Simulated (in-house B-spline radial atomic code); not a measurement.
## Run report: Bh⁷⁺, RPA and GW calculation

System: Bh⁷⁺, configuration [Rn] 5f14.
Method: RPA, second-order and SOSEX correlation energies and G0W0 (contour deformation) on a scalar-relativistic (spin-free one-electron X2C) mean field, all electrons, B-spline basis (in-house B-spline radial atomic code).

**The input**
```
Z = 107
electrons = 100.0
configuration = [Rn] 5f14
hamiltonian = x2c
method = lda,vwn
lmax = 9
rms_radius = 5.973322202599964
spin_polarised = False
box_radius = 8.41
intervals = 65
```

The run was one of a batch that the task file lists, launched with:
```bash
python <driver script> task.json out
```

The program writes its results to a structured record and prints no log; tables and figures of this report are taken from that record.

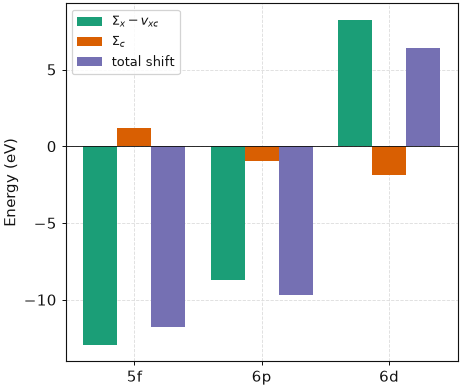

**Figure 1.** Parts of the G₀W₀ correction to each level for Bh⁷⁺ ([Rn] 5f¹⁴). All-electron spherical atom, scalar X2C, LDA VWN5 start, no spin-orbit coupling, Breit or QED terms; computed with a B-spline radial code. The quasi-particle equation is solved at full frequency; levels of low quasi-particle weight Z are left out. Σ columns are in eV, and Σc holds an estimate for the angular momenta beyond the basis. G₀W₀ moves the highest occupied level, 5f, from −122.49 to −134.24 eV (renormalisation factor Z = 0.95). The empty level 6d goes from −80.61 to −74.22 eV.

| Level | Mean field (eV) | Σx − vxc (eV) | Σc (eV) | Z | G₀W₀ (eV) |
| --- | --- | --- | --- | --- | --- |
| 5f | −122.49 | −12.96 | 1.21 | 0.95 | −134.24 |
| 6p | −128.55 | −8.70 | −0.98 | 0.97 | −138.23 |
| 6d | −80.61 | 8.26 | −1.87 | 0.98 | −74.22 |

**Results in brief**

- outcome: converged
- mean-field total energy: −41530.31538 hartree
- total energy with exact exchange alone: −41540.51587 hartree
- exact exchange energy: −637.52723 hartree
- RPA correlation, extrapolated in the angular momentum of the empty orbitals: −9.93418 hartree
- RPA correlation, as summed: −9.60494 hartree
- direct second-order term: −11.26379 hartree
- second-order exchange term: 2.70071 hartree
- SOSEX term: 2.55521 hartree
- hardware: 1 CPU thread, shared host
- wall time: 8.8 s

**Notes**

To bear in mind: spin-orbit coupling, Breit and QED terms are absent.
